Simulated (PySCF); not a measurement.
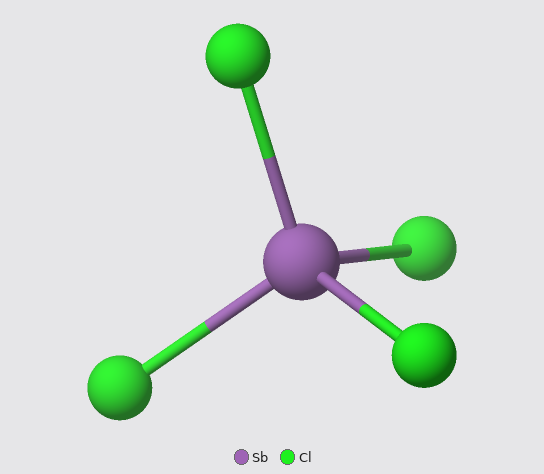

The species has charge +1 and is a spin singlet. The computed structure is the end point of a PBE0/def2-TZVP with core potentials optimisation. Level of theory: RKS-based PBE0, Sb def2-TZVP with ECP28, Cl def2-TZVP; scalar-relativistic core potentials; density fitting (PySCF 2.14.0).

What does the calculation give?

The species is SbCl₄⁺.
- HOMO energy (Kohn–Sham orbital): −15.14 eV
- LUMO energy (Kohn–Sham orbital): −9.37 eV
- HOMO–LUMO gap: 5.78 eV
- mean static polarisability: 80.7 bohr³

Timing: the PySCF run behind this (5 atoms in its input) needed 52 s (wall time) on 8 threads (processor not recorded).
